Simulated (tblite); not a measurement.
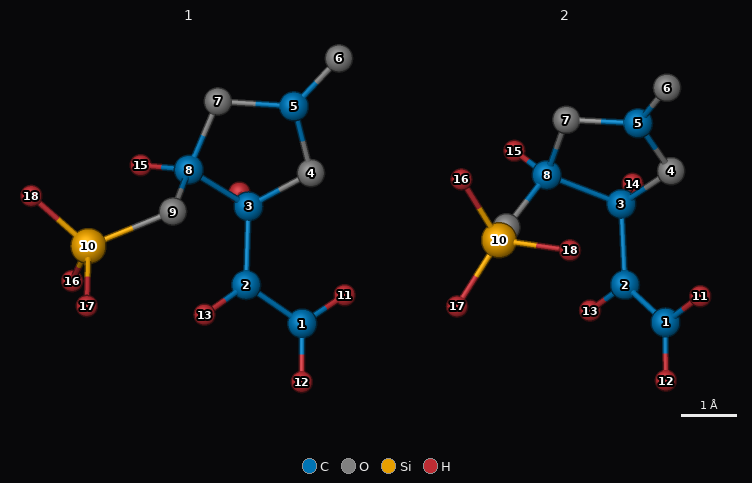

Two geometries of C₅H₈O₄Si, drawn at one scale. One is the start of a relaxation, the other its converged end. The picture is a ball-and-stick view, seen at a tilt.

These are results of GFN2-xTB geometry optimisation, gas phase (tblite), not measurements. 

### Which one is relaxed?

Structure 2 is the relaxed one. The atom that moves furthest after the best rigid fit is H18 (3.22 Å). By element the largest moves are H 3.22 Å, O 1.49 Å, C 0.82 Å, Si 0.71 Å. Some distances before and after: C5–O6 1.263 → 1.183 Å, C5–O7 1.411 → 1.355 Å, O4–C5 1.384 → 1.335 Å, C3–C8 1.516 → 1.563 Å. Among the angles between lasting bonds that change: O9–Si10–H17 110.1° → 96.1°, C3–C2–H13 125.6° → 113.5°, H16–Si10–H17 104.6° → 114.9°. Groups turn about C8–O9 by about 140°, C2–C3 by about 60°. Over 211 geometry steps the energy falls by 1.232 eV.

Time and hardware: the GFN2-xTB geometry optimisation behind this (18 atoms in its input) took 1.5 s (wall time) on one thread of Arm Neoverse V2, with a peak memory of 0.18 GiB. The host was shared with other jobs.
